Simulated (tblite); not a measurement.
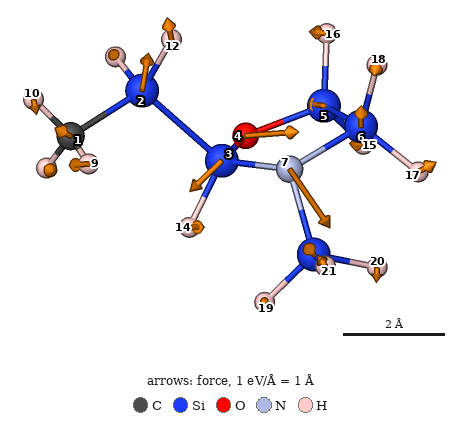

Starting geometry of CH13NOSi5 with the computed forces as orange arrows. Style: ball-and-stick. Shown from a free direction.

Theory: GFN2-xTB geometry optimisation, gas phase (tblite 0.8.0). 

Is this structure relaxed? If not, where do the atoms go?

It isn't relaxed: the largest force vector, on the N atom, is 1.54 eV/Å. The final displacements have little in common with the starting forces (cosine between the two patterns 0.20). The energy falls by 29.6 kcal/mol in 163 geometry steps. The largest moves after the best rigid fit, 1.57 Å, are those of H atoms. Largest moves by element: H 1.57 Å, Si 0.83 Å, N 0.63 Å, O 0.54 Å, C 0.49 Å. Some distances before and after: Si–Si 2.233 → 2.294 Å, N–Si 1.788 → 1.735 Å, O–Si 1.667 → 1.636 Å, C–Si 1.871 → 1.902 Å. Among the angles between lasting bonds that change: Si–Si–H 106.0° → 121.4°, Si–N–Si 107.3° → 120.9°, Si–O–Si 113.7° → 126.1°.

The GFN2-xTB geometry optimisation behind this (21 atoms in its input) took 2.3 s (wall time) on one thread of Arm Neoverse V1, with a peak memory of 0.18 GiB. The host was shared with other jobs, which can slow a run.
